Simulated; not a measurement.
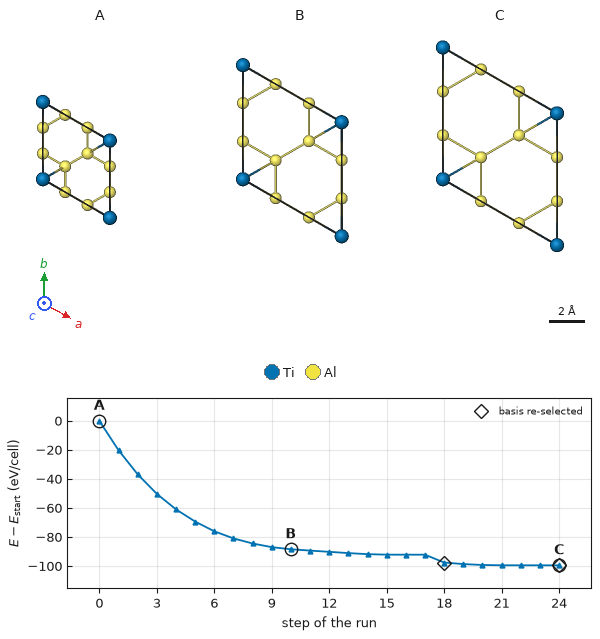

Frames of a relaxation of solid TiAl₆ (a generated structure, set up in P6/mmm) (coarse preliminary run), marked on the history of the run. A ball-and-stick model of the cell of the calculation, seen along the c axis.

These are results of DFT PBE, scalar-relativistic, plane waves, PAW, not measurements.

Input
```yaml
crystal:
  lattice:
    - [4.5362689, 0.0, 0.0]
    - [-2.26813445, 3.9285241, 0.0]
    - [0.0, 0.0, 4.90541963]
  atoms:
    - { symbol: Ti, position: [0.0, 0.0, 0.0] }
    - { symbol: Al, position: [0.33289683, 0.0, 0.5] }
    - { symbol: Al, position: [0.66710317, 0.0, 0.5] }
    - { symbol: Al, position: [0.0, 0.33289683, 0.5] }
    - { symbol: Al, position: [0.0, 0.66710317, 0.5] }
    - { symbol: Al, position: [0.66710317, 0.66710317, 0.5] }
    - { symbol: Al, position: [0.33289683, 0.33289683, 0.5] }
basis:
  ecutwfc: 420
kpoints:
  mp_grid: { grid: [6, 6, 4] }
hamiltonian:
  xc: pbe
scf:
  occupations: { method: gaussian, width: 0.1 }
  lower_state_search: "off"
output:
  forces: true
  stress: true
  eigenvalues: true
relax:
  adjacent_minimum: "off"
  f_tol: 0.04
  max_steps: 70
  cell: { stress_tol: 0.4 }
```

Command:
```bash
dft run input.yaml --threads 1 --pin off --max-ram 2048MiB --backend cpu --events-out ev --progress --plain --runs-dir out
```

> What happens along the run?

The largest moves relative to the cell, 0.004 Å, are those of Al2, Al3, Al4, Al5, Al6 and Al7. Al5 goes along −b. Ti stays in place. Cell: a = b 4.536 → 7.735 Å (+70.5 %), c 4.905 → 2.824 Å (−42.4 %). Volume +67.4 %. Among the contacts that change: Al2–Al2 4.905 → 2.824 Å, Ti1–Ti1 4.905 → 2.824 Å, Al2–Al5 1.510 → 2.579 Å, Al2–Al3 1.516 → 2.577 Å. Bond angles that change, for instance: Ti1–Al4–Ti1 116.8° → 57.4°, Ti1–Al4–Al5 121.6° → 151.3°, Ti1–Al4–Al3 74.8° → 64.0°. The space group stays P6/mmm (No. 191). After 22 accepted moves (24 points after the start) the energy has fallen by 99.466 eV per cell of the calculation. Largest force component: 0.071 eV/Å at the start, 0.0092 eV/Å at the end. The pressure goes from 268.26 to 0.14 GPa. The SCF was repeated twice at an unchanged geometry on a basis and grid sized afresh for the cell, which shifted the energy by 5.390 eV per cell of the calculation at most. Energy changes below include the shifts from bases selected anew. From step 0 to 10: volume +79.9 %, energy −88.392 eV per cell of the calculation. From step 10 to 24: volume −7.0 %, energy −11.074 eV per cell of the calculation.

```csv
step,"E − E(0), meV/atom","largest force component, eV/Å","pressure, GPa","volume, Å³/atom",note
0,0.00,0.0707,268.26,12.488,
1,-2883.22,0.0809,211.43,13.687,
2,-5256.70,0.1267,164.72,14.928,
3,-7176.29,0.0026,126.53,16.200,
4,-8701.99,0.0257,95.22,17.498,
5,-9901.07,0.0017,70.66,18.798,
6,-10860.31,0.1031,51.10,19.974,
7,-11557.94,0.0938,35.01,21.169,
8,-12058.18,0.0815,22.03,22.190,
9,-12419.99,0.0825,11.50,22.714,
10,-12627.44,0.0601,5.53,22.469,
11,-12757.91,0.1325,2.23,21.746,
12,-12879.72,0.2685,0.12,20.749,
13,-13005.38,0.1011,-0.55,19.600,
14,-13108.87,0.0354,0.54,18.392,
15,-13157.78,0.0214,2.71,17.220,
16,-13160.17,0.0195,1.32,17.282,
17,-13160.79,0.0100,-0.09,17.394,
18,-13930.72,0.0395,20.45,17.394,"same geometry, new basis"
19,-14083.47,0.0508,13.59,18.059,
20,-14172.82,0.1168,3.68,20.123,
21,-14204.22,0.0719,-0.05,20.961,
22,-14205.45,0.0604,0.11,20.879,
23,-14205.61,0.0100,-0.04,20.905,
24,-14209.49,0.0092,0.14,20.905,"same geometry, new basis"
```

Run time: the PBE cell relaxation behind this (7 atoms in its input) took 63 s on one thread of Intel Xeon 6975P-C (Granite Rapids). The host was shared, and the program was a development build.
